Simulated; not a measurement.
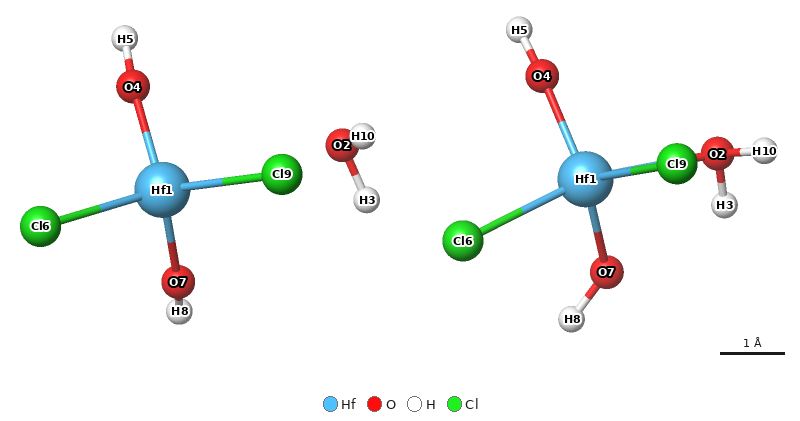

Two geometries of HfH4O3Cl2, drawn at one scale. One is the start of a relaxation, the other its converged end. A ball-and-stick model, seen at a tilt.

Computed with an electronic-structure code, RKS PBE0/def2-SVP. (no spin polarisation; force threshold 0.03 eV/Å; at most 50 steps)

Which geometry has the lower energy?

Answer. The right one is the relaxed one. The run was meant to prepare an end point of a later path (reaction) calculation, from a guessed geometry; whether the relaxed structure still is that end point isn't judged here. After 11 accepted moves (14 points after the start) the energy has fallen by 0.492 eV. Largest force component: 0.95 eV/Å at the start, 0.009 eV/Å at the end. The line search rejected the trial steps at points 4, 11, 13 of the run, counted from 0. The largest move after the best rigid fit is that of H3, 0.67 Å. Largest moves by element: H 0.67 Å, Cl 0.58 Å, O 0.52 Å, Hf 0.43 Å. Some distances before and after: Hf1–H3 3.628 → 2.714 Å, Hf1–O2 3.259 → 2.353 Å, Hf1–H10 3.298 → 2.873 Å, Hf1–Cl9 2.488 → 2.412 Å. New bonds form, among them: Hf1–O2 (3.26 → 2.35 Å). Among the angles between lasting bonds that change: Hf1–O7–H8 158.0° → 130.6°, Cl6–Hf1–O7 105.1° → 96.4°, O7–Hf1–Cl9 112.9° → 119.4°.

Limits of the set-up: the start holds two separate molecules, 2.6 Å apart at their closest, whose relative position is a soft coordinate and is computed without a dispersion correction.

A run of the PBE0/def2-SVP relaxation behind this (10 atoms in its input) needed 51 s of wall time on 4 threads of Arm Neoverse V1, with a peak memory of 0.35 GiB. Launch command: `dft run input.yaml --threads 4 --pin off --max-ram 5120MiB --backend cpu --events-out ev --progress --plain --runs-dir out`. The host was shared, so the time is rough. The program was a development build.
